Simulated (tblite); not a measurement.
**Geometry relaxation of C₄H₁₂FGeO₄ (charge −1) (part 1 of 3)**

C₄H₁₂FGeO₄, charge −1, computed with GFN2-xTB geometry optimisation, gas phase (tblite 0.8.0).

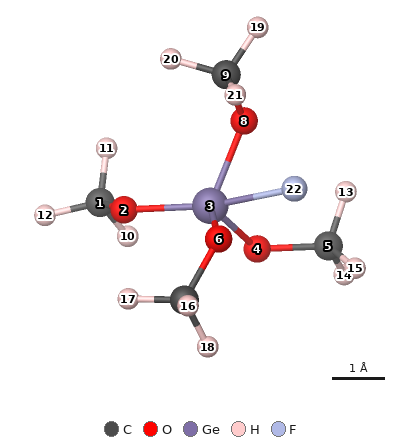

Fig. 1: The structure as given in the input (ball-and-stick view, seen at a tilt; atoms are numbered from 1 in the order of the input). Sticks mark near contacts. Bond lengths as drawn: C–H 1.08 to 1.12 Å, C–O 1.39 to 1.41 Å, F–Ge 1.86 Å and Ge–O 1.73 to 1.77 Å.

Input:
```
{"job": {"kind": "relax", "xc": "GFN2-xTB", "basis": "xTB"}, "charge": -1, "multiplicity": 1}
C     -0.941300     0.176100     2.571300
O      0.148700     0.230300     1.693400
Ge     0.019400     0.000700    -0.017100
O     -1.141800    -1.290400    -0.282700
C     -1.697900    -1.597500    -1.514200
O      1.611500    -0.280600    -0.643900
C      2.516700    -1.149000     0.004500
O     -0.617600     1.406500    -0.885500
C      0.140000     2.566100    -1.061700
H     -1.566200    -0.734000     2.433900
H     -1.620700     1.054900     2.429100
H     -0.592200     0.187100     3.611200
H     -2.209900    -0.713300    -1.945600
H     -2.429600    -2.396100    -1.398000
H     -0.937300    -1.932600    -2.237200
H      3.499300    -1.026900    -0.427900
H      2.602500    -0.924600     1.094800
H      2.207800    -2.220900    -0.104600
H     -0.439300     3.251100    -1.712100
H      0.310000     3.095400    -0.092400
H      1.101600     2.378600    -1.520600
F      0.183000     0.109000    -1.867900
```

The first line tells a small driver script what to run in tblite; the rest is the geometry in Å.

Run on 1 CPU thread, shared host.

Launch command:
```bash
OMP_NUM_THREADS=1 python <driver script> task.json out
```

What the program printed:
```
step      E/eV     max force
  0   -1027.65215    9.753
  1   -1029.81843    3.697
  2   -1030.56351    1.939
  3   -1030.95036    0.846
  4   -1031.08477    0.717
  5   -1031.17200    0.588
  6   -1031.24050    0.521
  7   -1031.29170    0.424
  8   -1031.32579    0.394
  9   -1031.35015    0.354
 10   -1031.37582    0.460
 11   -1031.41243    0.496
 12   -1031.44881    0.413
 13   -1031.47243    0.340
 14   -1031.48858    0.292
 15   -1031.50312    0.254
 16   -1031.51580    0.299
 17   -1031.52667    0.278
 18   -1031.53518    0.199
 19   -1031.54352    0.197
 20   -1031.55393    0.219
 21   -1031.56579    0.345
 22   -1031.57623    0.329
 23   -1031.58318    0.182
 24   -1031.58691    0.138
 25   -1031.58989    0.148
 26   -1031.59341    0.224
 27   -1031.59755    0.211
 28   -1031.60234    0.140
 29   -1031.60719    0.156
 30   -1031.61176    0.216
 31   -1031.61606    0.260
 32   -1031.61986    0.186
 33   -1031.62283    0.121
 34   -1031.62530    0.120
 35   -1031.62825    0.189
 36   -1031.63316    0.273
 37   -1031.64133    0.308
 38   -1031.65161    0.254
 39   -1031.66029    0.164
 40   -1031.66542    0.127
 41   -1031.66748    0.142
 42   -1031.66925    0.192
 43   -1031.67117    0.106
 44   -1031.67287    0.100
 45   -1031.67385    0.095
 46   -1031.67582    0.091
 47   -1031.67779    0.088
 48   -1031.67966    0.087
 49   -1031.68117    0.091
 50   -1031.68292    0.103
 51   -1031.68482    0.106
 52   -1031.68687    0.096
 53   -1031.68886    0.079
 54   -1031.69070    0.081
 55   -1031.69265    0.111
 56   -1031.69635    0.163
 57   -1031.70049    0.152
 58   -1031.70451    0.184
 59   -1031.70725    0.122
 60   -1031.70970    0.077
 61   -1031.71075    0.065
 62   -1031.71187    0.048
 63   -1031.71226    0.039
 64   -1031.71260    0.036
 65   -1031.71294    0.037
 66   -1031.71331    0.040
 67   -1031.71367    0.043
 68   -1031.71412    0.060
 69   -1031.71475    0.066
 70   -1031.71557    0.064
 71   -1031.71638    0.063
 72   -1031.71701    0.059
 73   -1031.71744    0.042
 74   -1031.71778    0.043
 75   -1031.71809    0.055
 76   -1031.71835    0.045
 77   -1031.71858    0.044
 78   -1031.71882    0.039
 79   -1031.71916    0.052
 80   -1031.71974    0.071
 81   -1031.72045    0.071
 82   -1031.72133    0.086
 83   -1031.72225    0.100
 84   -1031.72326    0.089
 85   -1031.72435    0.089
 86   -1031.72537    0.097
 87   -1031.72625    0.092
 88   -1031.72717    0.079
 89   -1031.72830    0.078
 90   -1031.72942    0.097
 91   -1031.73020    0.055
 92   -1031.73065    0.062
 93   -1031.73109    0.040
 94   -1031.73158    0.042
 95   -1031.73203    0.054
 96   -1031.73245    0.060
 97   -1031.73279    0.050
 98   -1031.73320    0.041
 99   -1031.73365    0.046
100   -1031.73404    0.052
101   -1031.73442    0.046
102   -1031.73477    0.034
103   -1031.73509    0.037
104   -1031.73536    0.042
105   -1031.73559    0.037
106   -1031.73584    0.032
107   -1031.73609    0.030
108   -1031.73627    0.027
109   -1031.73641    0.022
110   -1031.73652    0.026
111   -1031.73664    0.026
112   -1031.73676    0.030
113   -1031.73688    0.024
114   -1031.73698    0.018
115   -1031.73707    0.020
116   -1031.73715    0.022
117   -1031.73721    0.020
118   -1031.73726    0.014
119   -1031.73728    0.012
120   -1031.73731    0.012
121   -1031.73733    0.013
122   -1031.73738    0.016
123   -1031.73742    0.014
124   -1031.73747    0.016
125   -1031.73752    0.018
126   -1031.73759    0.020
127   -1031.73766    0.019
128   -1031.73774    0.018
129   -1031.73781    0.015
130   -1031.73786    0.014
131   -1031.73791    0.014
132   -1031.73795    0.013
133   -1031.73798    0.007
134   -1031.71107    0.711
135   -1031.72858    0.414
136   -1031.73624    0.170
137   -1031.73674    0.097
138   -1031.73731    0.035
139   -1031.73734    0.019
140   -1031.73736    0.009
```

Trajectory as extended XYZ (Å, eV, eV/Å), 22 of the 141 frames kept, from step=0 to step=140:
```
22
Properties=species:S:1:pos:R:3:forces:R:3 step=0 energy=-1027.65215
C    -0.9413    0.1761    2.5713   -0.7480   0.1440  -0.2460
O     0.1487    0.2303    1.6934   -0.1810  -0.1140   1.3600
Ge    0.0194    0.0007   -0.0171   -0.3790   0.3340  -3.2870
O    -1.1418   -1.2904   -0.2827   -0.5570  -0.7950   1.4080
C    -1.6979   -1.5975   -1.5142   -0.1240   0.4350  -0.9840
O     1.6115   -0.2806   -0.6439    3.6520  -1.9550   3.4050
C     2.5167   -1.1490    0.0045    0.0540  -0.1950   0.8990
O    -0.6176    1.4065   -0.8855   -3.7250   7.3310   5.2440
C     0.1400    2.5661   -1.0617   -1.0560   0.6130   0.6870
H    -1.5662   -0.7340    2.4339    0.4090   0.4130  -0.0580
H    -1.6207    1.0549    2.4291    0.4150  -0.4870   0.0580
H    -0.5922    0.1871    3.6112    0.2240   0.0230  -0.1500
H    -2.2099   -0.7133   -1.9456    0.3160  -0.4040   0.1160
H    -2.4296   -2.3961   -1.3980   -0.1530  -0.1980   0.3040
H    -0.9373   -1.9326   -2.2372   -0.1710   0.2040   0.2120
H     3.4993   -1.0269   -0.4279    0.3650   0.0520  -0.2920
H     2.6025   -0.9246    1.0948   -0.0790  -0.1950  -0.4800
H     2.2078   -2.2209   -0.1046    0.1520   0.7150   0.0650
H    -0.4393    3.2511   -1.7121    0.1580  -0.2130   0.1170
H     0.3100    3.0954   -0.0924    0.0740  -0.0800  -0.2920
H     1.1016    2.3786   -1.5206    0.2900  -0.2990  -0.1710
F     0.1830    0.1090   -1.8679    1.0610  -5.3280  -7.9150
22
Properties=species:S:1:pos:R:3:forces:R:3 step=7 energy=-1031.29170
C    -0.9389    0.1776    2.5368   -0.0710  -0.0420  -0.1140
O     0.1370    0.1913    1.6521   -0.1100  -0.1220  -0.1520
Ge   -0.0111    0.0163   -0.2910    0.2180   0.0940   0.3480
O    -1.1924   -1.3294   -0.2636    0.0030  -0.0010  -0.0530
C    -1.7464   -1.6327   -1.5176   -0.0750  -0.0490  -0.0600
O     1.7668   -0.2184   -0.4940    0.0970  -0.0150   0.1010
C     2.5820   -1.1772    0.1018    0.0920  -0.0290   0.0870
O    -0.7684    1.6457   -0.5805    0.0020  -0.1480  -0.0050
C     0.0911    2.6654   -0.9899    0.1830   0.1850  -0.0240
H    -1.5531   -0.7248    2.4178    0.0290   0.0400  -0.0280
H    -1.6086    1.0466    2.4205    0.1540  -0.0650  -0.1220
H    -0.5715    0.1926    3.5838    0.1620  -0.0040  -0.3480
H    -2.2065   -0.7405   -1.9400   -0.2410  -0.1190  -0.0750
H    -2.4755   -2.4333   -1.3792   -0.0780  -0.0280   0.0310
H    -0.9607   -1.9350   -2.2057   -0.1360  -0.2500  -0.0840
H     3.5604   -1.0665   -0.3953   -0.0670  -0.0430   0.2670
H     2.6778   -1.0082    1.1865    0.0280  -0.0740  -0.2240
H     2.2438   -2.2164   -0.0633   -0.0730   0.3210   0.0520
H    -0.4289    3.3056   -1.7157   -0.0780   0.0190   0.2090
H     0.4015    3.2397   -0.1063    0.0050   0.1740  -0.1810
H     0.9885    2.2837   -1.4803   -0.0260  -0.0660   0.0140
F     0.1601   -0.0923   -2.3501   -0.0180   0.2220   0.3610
22
Properties=species:S:1:pos:R:3:forces:R:3 step=13 energy=-1031.47243
C    -0.9347    0.1550    2.4608    0.1390  -0.0190   0.0130
O     0.1264    0.1107    1.5687    0.1490  -0.1530  -0.0460
Ge    0.0248    0.0338   -0.2783   -0.2030  -0.0660  -0.0460
O    -1.1994   -1.3300   -0.3058    0.0840   0.0940  -0.1620
C    -1.7920   -1.6706   -1.5293   -0.0810  -0.0810  -0.0260
O     1.8359   -0.1602   -0.4242    0.0580   0.1480  -0.0810
C     2.6124   -1.1648    0.1464   -0.1320   0.0870   0.0400
O    -0.7451    1.6893   -0.4950    0.2210   0.1120   0.1420
C     0.1036    2.6976   -0.9751   -0.0850   0.0690   0.0230
H    -1.5686   -0.7351    2.3899   -0.0310   0.0410  -0.0280
H    -1.5639    1.0460    2.3404    0.0260  -0.0420  -0.1290
H    -0.4770    0.1901    3.4559   -0.1060  -0.0180   0.1940
H    -2.3053   -0.8149   -1.9763    0.0890  -0.0550  -0.0130
H    -2.5260   -2.4602   -1.3433   -0.0440  -0.0810   0.1440
H    -1.0469   -2.0423   -2.2371   -0.0920   0.0580  -0.0100
H     3.6123   -1.0929   -0.3018   -0.0660  -0.0460  -0.0390
H     2.7119   -1.0415    1.2258   -0.0580   0.0310   0.1860
H     2.1931   -2.1548   -0.0466    0.0800  -0.0930  -0.0190
H    -0.4731    3.3344   -1.6550    0.0230  -0.1030  -0.2040
H     0.4464    3.3517   -0.1583    0.1060  -0.2190   0.0430
H     0.9649    2.2547   -1.4840   -0.1250   0.3160  -0.0210
F     0.1472   -0.0064   -2.2505    0.0490   0.0200   0.0380
22
Properties=species:S:1:pos:R:3:forces:R:3 step=20 energy=-1031.55393
C    -0.9018    0.1252    2.4271   -0.0030  -0.0350  -0.0070
O     0.1618   -0.0140    1.5513    0.1240  -0.0850   0.0790
Ge    0.0490    0.0490   -0.2829   -0.1490  -0.1280  -0.0960
O    -1.1873   -1.3142   -0.3614    0.0580   0.0380  -0.0030
C    -1.8332   -1.7087   -1.5400    0.0390   0.0380   0.0320
O     1.8687   -0.1096   -0.3992    0.0300  -0.0030  -0.0890
C     2.6004   -1.1385    0.1859   -0.0240  -0.0040  -0.0340
O    -0.6792    1.7262   -0.3931    0.1600   0.1160  -0.0510
C     0.1031    2.7400   -0.9669    0.0490  -0.0510  -0.0120
H    -1.5767   -0.7301    2.3704   -0.1140  -0.1260   0.0270
H    -1.4906    1.0263    2.2366    0.0080   0.0970  -0.0540
H    -0.4818    0.1833    3.4384   -0.0260   0.0100   0.0940
H    -2.3588   -0.8732   -2.0112   -0.0100  -0.0430   0.0530
H    -2.5563   -2.4905   -1.2653    0.0640   0.0770  -0.0210
H    -1.1275   -2.1081   -2.2750   -0.0280  -0.0070   0.0680
H     3.6038   -1.1103   -0.2465    0.1630   0.1010  -0.0420
H     2.6801   -1.0375    1.2689   -0.0730   0.0990   0.1510
H     2.1827   -2.1212   -0.0285   -0.1460  -0.1600  -0.0130
H    -0.5105    3.3245   -1.6672   -0.0370   0.0080   0.2030
H     0.5020    3.3831   -0.1699   -0.0810   0.0880  -0.1340
H     0.9470    2.3370   -1.5284   -0.0170  -0.0360   0.0090
F     0.1520    0.0512   -2.2161    0.0150   0.0080  -0.1590
22
Properties=species:S:1:pos:R:3:forces:R:3 step=27 energy=-1031.59755
C    -0.8889    0.0880    2.4058   -0.0330   0.0100  -0.0450
O     0.1867   -0.1341    1.5586   -0.0090  -0.0350  -0.0270
Ge    0.0674    0.0400   -0.2992    0.2010   0.0440  -0.0460
O    -1.1630   -1.2950   -0.3932   -0.0680  -0.0710   0.1070
C    -1.8484   -1.7223   -1.5340    0.0240   0.0240   0.0140
O     1.8913   -0.1106   -0.4347   -0.1180  -0.0520  -0.0310
C     2.5910   -1.1308    0.2073   -0.0220   0.0440  -0.0370
O    -0.5842    1.7406   -0.3219   -0.0060   0.1070   0.0500
C     0.1205    2.7666   -0.9675   -0.0230  -0.0250   0.0510
H    -1.6092   -0.7365    2.3704   -0.0330  -0.0420  -0.0050
H    -1.4177    1.0092    2.1497   -0.0630   0.0650   0.0080
H    -0.5113    0.1780    3.4351    0.0560  -0.0240  -0.0430
H    -2.3975   -0.9076   -2.0108    0.0140   0.0310   0.0070
H    -2.5616   -2.4923   -1.2097    0.0340   0.0260  -0.0020
H    -1.1709   -2.1517   -2.2757    0.0200   0.0150  -0.0050
H     3.6124   -1.0971   -0.1884    0.0610  -0.0570   0.0310
H     2.6186   -0.9957    1.2929   -0.0570   0.0290  -0.0140
H     2.1551   -2.1113   -0.0064    0.0750  -0.0340   0.0440
H    -0.5681    3.3290   -1.6116    0.0000  -0.0890  -0.0120
H     0.5310    3.4556   -0.2195    0.0380   0.0060   0.0300
H     0.9415    2.3759   -1.5671   -0.0510   0.0240  -0.0550
F     0.1522    0.0919   -2.2531   -0.0430   0.0060  -0.0190
22
Properties=species:S:1:pos:R:3:forces:R:3 step=33 energy=-1031.62283
C    -0.8999    0.0689    2.3742    0.0240   0.0030   0.0230
O     0.1759   -0.2007    1.5369    0.0030   0.0800   0.0250
Ge    0.0922    0.0350   -0.3129   -0.0350   0.0090   0.0360
O    -1.1556   -1.2943   -0.3734   -0.0030   0.0250  -0.0640
C    -1.8407   -1.7154   -1.5130   -0.0200  -0.0150  -0.0290
O     1.8871   -0.1681   -0.5190    0.0100  -0.0820   0.0230
C     2.5868   -1.1288    0.2090    0.0290  -0.0620   0.0450
O    -0.5063    1.7597   -0.2446    0.0020  -0.0590   0.0510
C     0.1262    2.7817   -0.9575   -0.0130  -0.0130  -0.0260
H    -1.6478   -0.7374    2.3653    0.0840   0.0300  -0.0740
H    -1.4101    1.0038    2.1126    0.0640  -0.0650  -0.0050
H    -0.5022    0.1594    3.3962   -0.0390   0.0110   0.0000
H    -2.3887   -0.8966   -1.9852    0.0070   0.0090  -0.0090
H    -2.5528   -2.4837   -1.1879   -0.0160  -0.0190  -0.0220
H    -1.1639   -2.1435   -2.2567    0.0000   0.0130  -0.0120
H     3.6319   -1.1050   -0.1281   -0.0440   0.0600   0.0150
H     2.5431   -0.9324    1.2836    0.0060  -0.0090  -0.0160
H     2.1862   -2.1316    0.0282    0.0490  -0.0220   0.0550
H    -0.6165    3.2960   -1.5772   -0.0320   0.0600  -0.0030
H     0.5666    3.4962   -0.2508   -0.0050   0.0310  -0.0190
H     0.9131    2.4043   -1.6070    0.0270  -0.0430  -0.0350
F     0.1222    0.1226   -2.2656   -0.0970   0.0590   0.0430
22
Properties=species:S:1:pos:R:3:forces:R:3 step=40 energy=-1031.66542
C    -0.8788    0.0541    2.3418    0.0200   0.0200  -0.0300
O     0.2232   -0.2060    1.5359    0.0630  -0.0120   0.0450
Ge    0.1048    0.0260   -0.3054   -0.1210  -0.0140  -0.0130
O    -1.1611   -1.2858   -0.3701   -0.0100  -0.0270   0.0370
C    -1.8379   -1.7018   -1.5172    0.0170   0.0210   0.0200
O     1.8422   -0.3573   -0.6210   -0.0250  -0.0900  -0.0750
C     2.5861   -1.1647    0.2433    0.0070   0.0330   0.0050
O    -0.3759    1.7876   -0.1282    0.0060  -0.0110  -0.0120
C     0.1241    2.7890   -0.9616    0.0010   0.0750  -0.0020
H    -1.6208   -0.7506    2.2733    0.0240   0.0110   0.0510
H    -1.3670    0.9897    2.0601   -0.0360   0.0380   0.0310
H    -0.5265    0.1400    3.3805   -0.0190  -0.0570  -0.0300
H    -2.3776   -0.8713   -1.9775   -0.0500  -0.0580  -0.0510
H    -2.5466   -2.4790   -1.2016   -0.0120   0.0400  -0.0520
H    -1.1532   -2.1177   -2.2612   -0.0180   0.0130  -0.0030
H     3.6415   -1.0525   -0.0367   -0.0270   0.0000   0.0120
H     2.4449   -0.8611    1.2800    0.0450  -0.0430   0.0430
H     2.3047   -2.2220    0.1517    0.0170   0.0840  -0.0040
H    -0.6918    3.2654   -1.5190   -0.0770  -0.0560  -0.0090
H     0.5974    3.5520   -0.3315    0.0930   0.0300  -0.0400
H     0.8507    2.4087   -1.6805   -0.0220   0.0190   0.0530
F    -0.0356    0.2472   -2.2282    0.1240  -0.0140   0.0240
22
Properties=species:S:1:pos:R:3:forces:R:3 step=47 energy=-1031.67779
C    -0.8712    0.0578    2.3425    0.0120  -0.0260  -0.0010
O     0.2414   -0.1875    1.5483    0.0150  -0.0380  -0.0500
Ge    0.0962    0.0194   -0.2989    0.0300   0.0010  -0.0150
O    -1.1802   -1.2851   -0.3622   -0.0490   0.0530  -0.0070
C    -1.8389   -1.6937   -1.5224   -0.0190   0.0070  -0.0130
O     1.8070   -0.4415   -0.6527    0.0000   0.0270   0.0450
C     2.5855   -1.1711    0.2485   -0.0050   0.0020  -0.0040
O    -0.3450    1.7956   -0.1051    0.0580   0.0500  -0.0120
C     0.1189    2.7951   -0.9638    0.0110  -0.0010   0.0020
H    -1.6019   -0.7516    2.2597   -0.0770  -0.0410  -0.0090
H    -1.3632    0.9935    2.0698   -0.0280   0.0470   0.0280
H    -0.5376    0.1206    3.3853    0.0550   0.0170   0.0660
H    -2.3842   -0.8724   -1.9919   -0.0140   0.0390  -0.0120
H    -2.5525   -2.4724   -1.2285   -0.0060  -0.0370   0.0000
H    -1.1444   -2.0978   -2.2621    0.0170  -0.0150  -0.0020
H     3.6364   -1.0235   -0.0268    0.0110   0.0020  -0.0250
H     2.4328   -0.8493    1.2782   -0.0110   0.0280  -0.0020
H     2.3453   -2.2369    0.1862    0.0450  -0.0590   0.0190
H    -0.7267    3.2423   -1.5035    0.0400   0.0130   0.0260
H     0.6194    3.5711   -0.3657   -0.0760  -0.0250  -0.0340
H     0.8327    2.4136   -1.6946   -0.0560  -0.0110  -0.0060
F    -0.0228    0.2638   -2.2131    0.0470  -0.0340   0.0050
22
Properties=species:S:1:pos:R:3:forces:R:3 step=53 energy=-1031.68886
C    -0.8669    0.0444    2.3446   -0.0100   0.0060   0.0210
O     0.2372   -0.2153    1.5414   -0.0460   0.0060  -0.0110
Ge    0.1006    0.0173   -0.2966    0.0320  -0.0240  -0.0270
O    -1.2282   -1.2458   -0.3717   -0.0150   0.0350   0.0110
C    -1.8590   -1.6864   -1.5359    0.0090   0.0280   0.0080
O     1.7903   -0.5021   -0.6594    0.0110  -0.0510   0.0590
C     2.5917   -1.1783    0.2624    0.0140   0.0030  -0.0070
O    -0.2703    1.8139   -0.0662    0.0060  -0.0150  -0.0480
C     0.1147    2.8066   -0.9690   -0.0190  -0.0280  -0.0120
H    -1.6153   -0.7520    2.2534    0.0080   0.0320   0.0540
H    -1.3464    0.9937    2.0877    0.0210  -0.0180   0.0080
H    -0.5188    0.1001    3.3860   -0.0140  -0.0500  -0.0070
H    -2.4105   -0.8750   -2.0180   -0.0120  -0.0320  -0.0590
H    -2.5619   -2.4798   -1.2467    0.0140   0.0480   0.0180
H    -1.1459   -2.0941   -2.2571    0.0050   0.0520  -0.0020
H     3.6363   -0.9976   -0.0172    0.0310   0.0050   0.0120
H     2.4161   -0.8235    1.2773    0.0430  -0.0460   0.0130
H     2.4017   -2.2596    0.2315   -0.0010   0.0650   0.0170
H    -0.7635    3.2334   -1.4704   -0.0360  -0.0390   0.0030
H     0.6214    3.6093   -0.4176    0.0180  -0.0270   0.0210
H     0.7901    2.4179   -1.7290    0.0090   0.0390  -0.0430
F     0.0335    0.2630   -2.2027   -0.0670   0.0110  -0.0290
22
Properties=species:S:1:pos:R:3:forces:R:3 step=60 energy=-1031.70970
C    -0.8635    0.0234    2.3729   -0.0170   0.0030   0.0020
O     0.2144   -0.2477    1.5375   -0.0210  -0.0090   0.0660
Ge    0.1074   -0.0034   -0.2970    0.0170   0.0320  -0.0210
O    -1.3380   -1.1217   -0.3884   -0.0030   0.0110   0.0120
C    -1.8828   -1.6331   -1.5651   -0.0090  -0.0040  -0.0360
O     1.7446   -0.6819   -0.6574   -0.0300   0.0450  -0.0200
C     2.6232   -1.1978    0.2948   -0.0330  -0.0010   0.0250
O    -0.1195    1.8074   -0.0516   -0.0210  -0.0010  -0.0430
C     0.0974    2.8051   -1.0036   -0.0030  -0.0070   0.0360
H    -1.6478   -0.7391    2.2797    0.0460   0.0330  -0.0150
H    -1.3140    0.9987    2.1612    0.0430  -0.0300   0.0130
H    -0.4948    0.0234    3.4106    0.0030  -0.0060  -0.0640
H    -2.4524   -0.8738   -2.1089   -0.0240   0.0220  -0.0090
H    -2.5560   -2.4540   -1.2838    0.0040   0.0270   0.0040
H    -1.1145   -2.0183   -2.2374    0.0280  -0.0010  -0.0120
H     3.6449   -0.9329   -0.0068   -0.0100   0.0180   0.0220
H     2.4168   -0.7995    1.2862    0.0540   0.0010   0.0390
H     2.5453   -2.2910    0.3401   -0.0080  -0.0190  -0.0090
H    -0.8534    3.1797   -1.4083    0.0000  -0.0680   0.0370
H     0.6134    3.6374   -0.5054    0.0120  -0.0180  -0.0430
H     0.7067    2.4528   -1.8357   -0.0090   0.0110   0.0100
F     0.0698    0.2562   -2.2065   -0.0190  -0.0380   0.0080
```

The GFN2-xTB geometry optimisation behind this (22 atoms in its input) took 2 s on one thread of Arm Neoverse V2. The machine was shared with other jobs.
